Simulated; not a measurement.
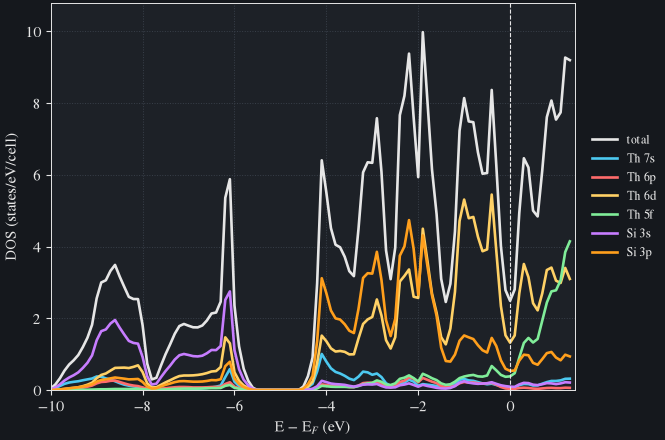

Density of states. Energies are counted from the Fermi level. The partial curves are projected on Löwdin-orthogonalised atomic shells.

System: ThSi, space group Pnma (No. 62), 8 atoms in the cell, FeB type; a = 7.93 Å, b = 4.13 Å, c = 5.88 Å, α = 90.00°, β = 90.00°, γ = 90.00°.

Method: DFT PBEsol+U by linear response, scalar-relativistic, plane waves, PAW, no spin polarisation, 4×6×4 k mesh, 420 eV cutoff, Gaussian smearing of 0.05 eV.

Question: Metal or insulator, and how many states lie at the Fermi level?

Answer: It is a metal. The density of states at the Fermi level isn't well fixed here: it changes fast, and within 0.3 eV it runs from 2.5 to 6.5 per eV and cell.

Question: Which states dominate at the Fermi level?

Answer: By projected weight, the states within 0.3 eV of the Fermi level are Th 6d (60 %), Si 3p (20 %) and Th 5f (15 %).

Spin-orbit coupling is left out, which matters for Th.

The run behind this (8 atoms in its input) took 71 s of wall time on 8 threads of Arm Neoverse V1, with a peak memory of 1.7 GiB. The host was shared with other jobs. The program was a development build.
